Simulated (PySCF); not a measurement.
# Run report: C₄H₇FOSe, NMR shielding calculation

C₄H₇FOSe, computed with GIAO PBE0/cc-pVDZ NMR shielding, non-relativistic, IEF-PCM dichloromethane (PySCF 2.14.0).

The geometry comes from this level: GFN2-xTB. It belongs to a series of runs on one base structure; here: solvent dichloromethane; PBE0/cc-pVDZ; conv 1e-11. Figures and captions count atoms from 1; the log counts them from 0 in places.

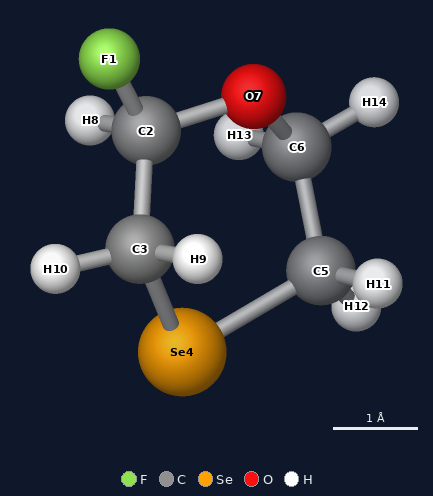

*The structure as given in the input (ball-and-stick view, seen at a tilt; atoms are numbered from 1 in the order of the input).*

Bond lengths as drawn: C–C 1.52 Å, C–F 1.37 Å, C–H 1.09 to 1.11 Å, C–O 1.39 to 1.41 Å and C–Se 1.96 to 1.97 Å.

## The input
```
{"job": {"kind": "nmr", "xc": "PBE0", "basis": "cc-pVDZ", "solvent": "dichloromethane", "pop": true, "scf": {"conv": 1e-11}}, "charge": 0, "multiplicity": 1}
F      1.987027     1.350388    -1.114650
C      1.075432     0.787075    -0.268053
C      1.464819    -0.661208    -0.017397
Se     0.228076    -1.417307     1.302834
C     -1.362427    -0.827913     0.300034
C     -1.251235     0.649869    -0.043823
O     -0.159499     0.934003    -0.889337
H      1.113736     1.370680     0.673205
H      1.393527    -1.232744    -0.944404
H      2.475630    -0.721400     0.384615
H     -1.423496    -1.431265    -0.607011
H     -2.230867    -1.017031     0.929302
H     -1.178203     1.247110     0.877888
H     -2.133196     0.969269    -0.605368
```

The first line tells a small driver script what to run in PySCF; the rest is the geometry in Å.

Run as:
```bash
OMP_NUM_THREADS=1 python <driver script> task.json out
```

## The program's output
```
final grid: 118328 points
cycle   1  E = -2732.5186755095  dE =  1.135e-01  |g| = 6.802e-01  |ddm| = 6.613e+00
cycle   2  E = -2732.4502237881  dE =  6.845e-02  |g| = 9.360e-01  |ddm| = 2.029e+00
cycle   3  E = -2732.6004884576  dE = -1.503e-01  |g| = 5.802e-02  |ddm| = 1.145e+00
cycle   4  E = -2732.6010447876  dE = -5.563e-04  |g| = 2.908e-02  |ddm| = 1.344e-01
cycle   5  E = -2732.6012422854  dE = -1.975e-04  |g| = 6.341e-03  |ddm| = 5.272e-02
cycle   6  E = -2732.6012517414  dE = -9.456e-06  |g| = 1.353e-03  |ddm| = 1.463e-02
cycle   7  E = -2732.6012521022  dE = -3.608e-07  |g| = 3.995e-04  |ddm| = 3.354e-03
cycle   8  E = -2732.6012521329  dE = -3.072e-08  |g| = 1.125e-04  |ddm| = 6.241e-04
cycle   9  E = -2732.6012521354  dE = -2.531e-09  |g| = 3.124e-05  |ddm| = 2.493e-04
cycle  10  E = -2732.6012521357  dE = -2.410e-10  |g| = 4.213e-06  |ddm| = 6.293e-05
cycle  11  E = -2732.6012521357  dE =  9.095e-13  |g| = 1.791e-06  |ddm| = 1.050e-05
converged SCF energy = -2732.6012521357

GIAO shielding tensors (ppm)
atom      isotropic    diamagn.    paramagn.     s11        s22        s33       span
  0 F      322.987     468.445    -145.458    253.415    351.637    363.909    110.494
  1 C       87.649     243.707    -156.058     71.444     84.450    107.052     35.607
  2 C      166.978     249.565     -82.586    159.720    162.925    178.290     18.570
  3 Se    1776.593    2996.510   -1219.917   1484.268   1671.501   2174.010    689.742
  4 C      169.445     247.826     -78.381    163.257    169.538    175.539     12.282
  5 C      127.248     244.275    -117.026    100.725    124.917    156.103     55.378
  6 O      259.769     394.357    -134.587    230.264    246.824    302.219     71.955
  7 H       26.087      30.015      -3.928     22.715     25.661     29.884      7.168
  8 H       29.059      30.682      -1.623     23.981     27.678     35.518     11.537
  9 H       29.436      29.355       0.081     24.162     27.246     36.900     12.739
 10 H       28.942      30.454      -1.512     23.298     26.911     36.617     13.319
 11 H       29.778      29.220       0.558     24.703     26.829     37.802     13.098
 12 H       27.617      30.008      -2.390     22.817     27.211     32.824     10.007
 13 H       27.080      28.526      -1.446     21.443     26.410     33.388     11.945
```

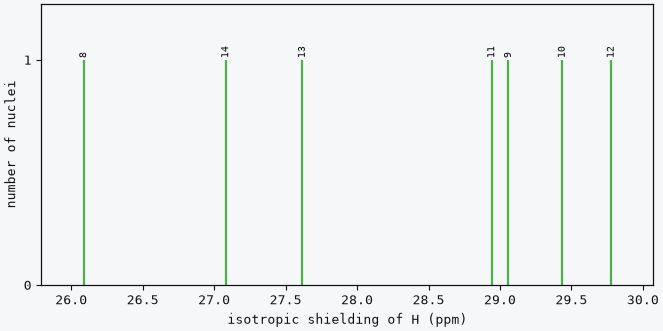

*Isotropic shieldings of the hydrogen nuclei in this fixed geometry, labelled by atom number; shielding grows to the right, so chemical shift grows to the left.*

The least shielded is H8 (26.1 ppm), the most shielded H12 (29.8 ppm).

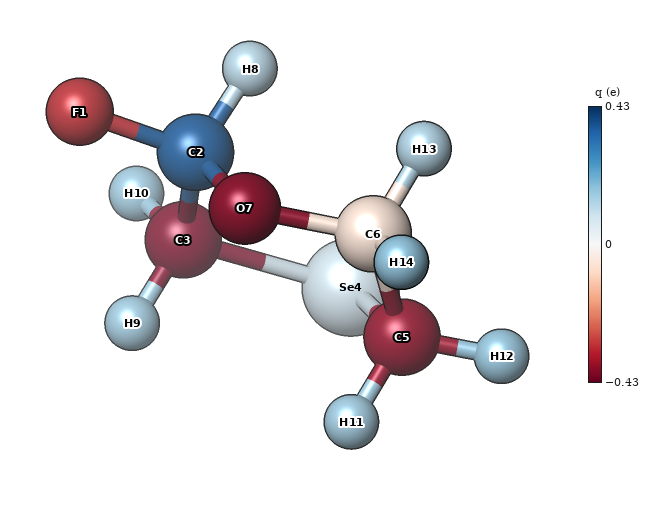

*IAO charges, as the colour of each atom (ball-and-stick view, seen at a tilt; atoms are numbered from 1 in the order of the input).*

By element: F −0.32, C −0.41 to +0.36, Se +0.09, O −0.39 and H +0.12 to +0.18 e.

## Summary

| quantity | value |
| --- | --- |
| outcome | converged |
| total energy | −2732.601252 hartree |
| HOMO | −6.29 eV |
| LUMO | 0.42 eV |
| dipole moment | 2.14 D |
| isotropic shielding, F | 323.0 ppm |
| isotropic shielding, C | 87.6 to 169.4 ppm |
| isotropic shielding, Se | 1776.6 ppm |
| isotropic shielding, O | 259.8 ppm |
| isotropic shielding, H | 26.1 to 29.8 ppm |
| hardware | 1 CPU thread, shared host |
| wall time | 20 s |
| peak memory | 0.91 GiB |

## Notes

Settings chosen away from the usual ones: solvent dichloromethane; PBE0/cc-pVDZ; conv 1e-11. Spin–orbit coupling is left out, which matters for the heavy atoms.

Hardware used: one thread of Arm Neoverse V2. The machine was shared with other jobs.
